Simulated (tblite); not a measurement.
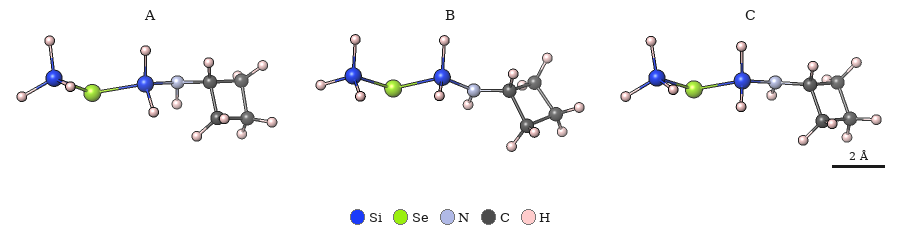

3 geometries from one relaxation of C$_{4}$H$_{13}$NSeSi$_{2}$, in shuffled order. A ball-and-stick model, seen at a tilt.

All numbers below come from GFN2-xTB geometry optimisation, gas phase in tblite 0.8.0. 

Order the frames from highest to lowest energy.

Answer. A, C, B. They are steps 0, 41, 115, at +19.3 kcal/mol, +1.06 kcal/mol relative to the last. After 115 geometry steps the energy has fallen by 19.3 kcal/mol. The atom that moves furthest after the best rigid fit is an H atom (1.06 Å). Largest moves by element: H 1.06 Å, N 0.65 Å, C 0.50 Å, Si 0.42 Å, Se 0.18 Å. Among the contacts that change: N–Si 1.800 → 1.700 Å, C–C 1.496 → 1.542 Å, Se–Si 2.263 → 2.296 Å, H–N 1.042 → 1.010 Å. Bond angles that change, for instance: Si–N–C 105.5° → 124.9°, N–C–C 108.3° → 117.6°, Se–Si–N 112.1° → 103.1°. Among other motions, torsion angles change about C–C by about 25°, Se–Si by about 25°, C–C by about 20°.

The GFN2-xTB geometry optimisation behind this (21 atoms in its input) took 2.1 s (wall time) on one thread of Arm Neoverse N1, with a peak memory of 0.18 GiB. The host was shared with other jobs.
